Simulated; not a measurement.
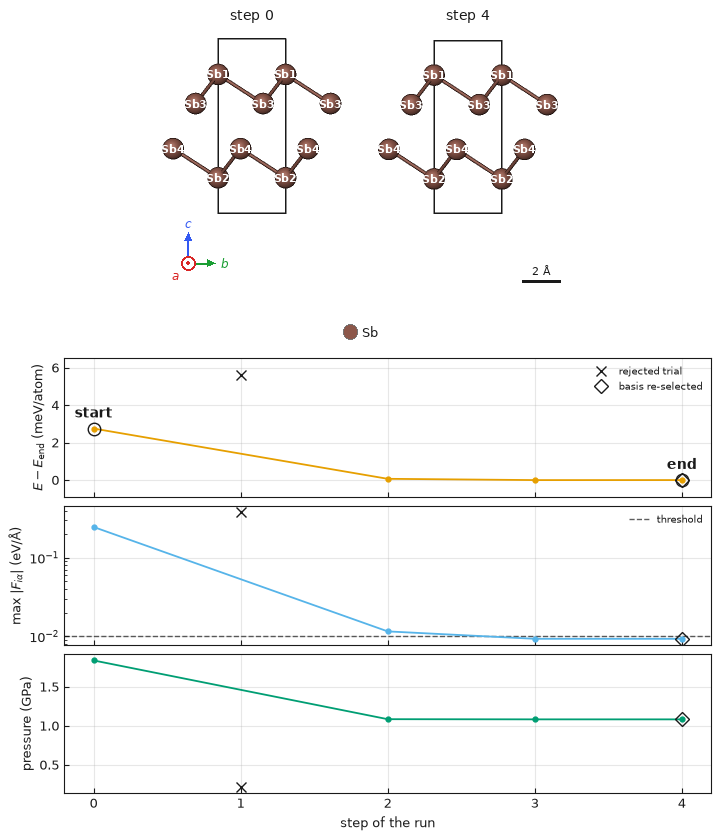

First and last geometry of a relaxation of crystalline Sb (a generated structure, set up in P-3m1), with the history of the run. A ball-and-stick model of the cell of the calculation, seen along the a axis.

These are results of DFT PBE, scalar-relativistic, plane waves, PAW, not measurements. Settings: plane-wave cutoff 420 eV; k-point mesh 12 × 12 × 6; occupations gaussian; smearing width 0.1 eV; no spin polarisation; cell relaxed at fixed volume; force threshold 0.01 eV/Å; at most 30 steps.

Q: Read the history and describe the run.

A: It converged. The largest moves relative to the cell, 0.044 Å, are those of Sb1 and Sb2. Sb2 goes along −c. The drawn cell changes at constant volume: a = b 4.190 → 4.212 Å (+0.5 %), c 9.396 → 9.299 Å (−1.0 %). Near-neighbour distances that change, for instance: Sb1–Sb3 2.881 → 2.904 Å. The space group stays P-3m1 (No. 164). After 2 accepted moves (4 points after the start) the energy has fallen by 2.8 meV per atom. Largest force component: 0.25 eV/Å at the start, 0.0093 eV/Å at the end. The pressure goes from 1.84 to 1.08 GPa. The line search rejected the trial step at point 1 of the run. At 1 point the geometry stayed and the basis and grid were re-selected for the new cell (energy shift of less than 0.05 meV per atom at most each time). The run took 69 s on 1 thread of Intel(R) Xeon(R) 6975P-C (Granite Rapids) (shared host), peak memory 0.66 GiB.
